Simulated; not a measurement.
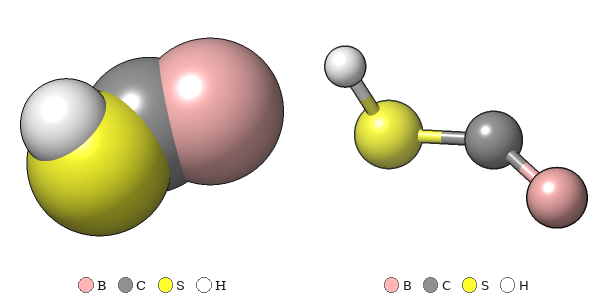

The same structure drawn twice, from different directions.

The geometry was computed by an optimisation with PBE0-D4/def2-TZVP. No frequency run is at hand to confirm it as a minimum.

Identify the structure.

Formula CHBS. This geometry has C1 symmetry. Coordination: 1 C bent; 1 S bent.

More results for the same structure follow; atom numbers are the same in all pictures, views and colours differ.

**Electronic properties**

No frequency run is at hand to confirm it as a minimum. Method: RKS PBE0-D4/def2-TZVPP.

What does the calculation give?

- HOMO energy (Kohn–Sham orbital): −6.50 eV
- LUMO energy (Kohn–Sham orbital): −4.21 eV
- HOMO–LUMO gap: 2.30 eV

**Dipole moment**

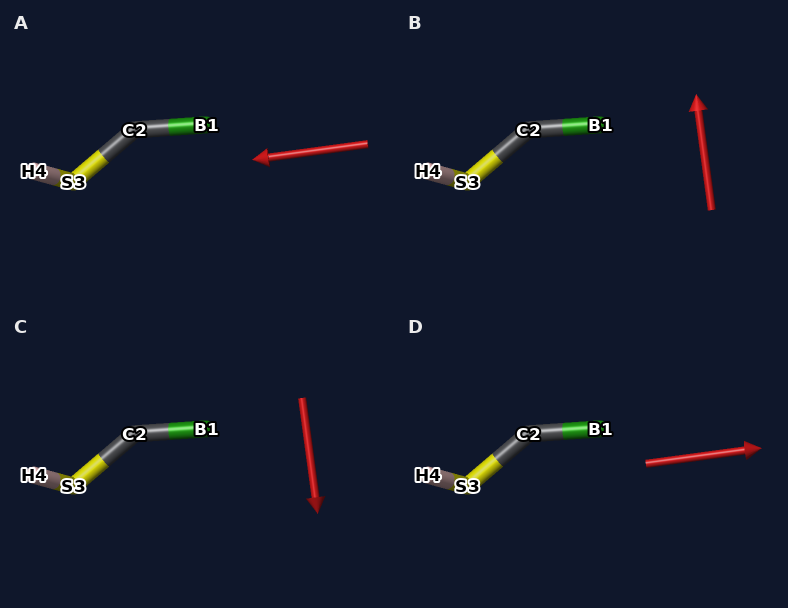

The same molecule four times, each with an arrow. No frequency run is at hand to confirm it as a minimum. Method: RKS PBE0-D4/def2-TZVP.

> Which arrow points along the dipole moment, from the negative to the positive end?

A. The dipole moment is 3.39 D; it points from the side of B1 to the side of H4 (the outermost atoms at the two ends).

**Charges**

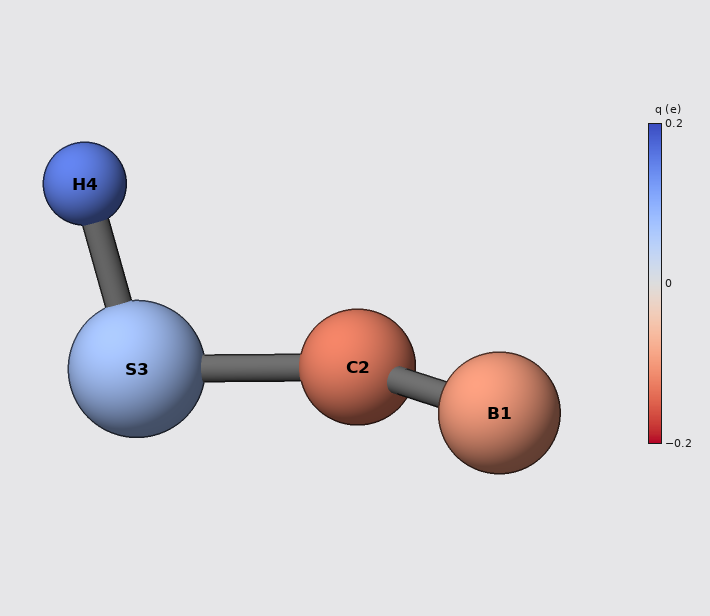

Atoms are coloured by their Mulliken charges. No frequency run is at hand to confirm it as a minimum. Properties computed with RKS PBE0-D4/def2-TZVP.

> Which atom carries the highest charge (most positive or least negative)?

H4 (0.15 e).

> And the lowest?

C2 (−0.12 e).

Give the Mulliken charges atom by atom.

```csv
atom,value (e)
B1,−0.10
C2,−0.12
S3,0.07
H4,0.15
```

Mulliken values depend strongly on the basis set and can even reverse the polarity of a bond.

Wall times with 4 atoms in the input: PBE0-D4/def2-TZVPP, 1.1 s; PBE0-D4/def2-TZVP, 11 s. They ran on 2 threads of Arm Neoverse V1. Launch command: `dft run in.yaml --threads 2 --pin off --events-out ev --progress --plain --max-ram 4352MiB`. Each time covers all that its run computed. The hosts were shared, and the program was a development build.
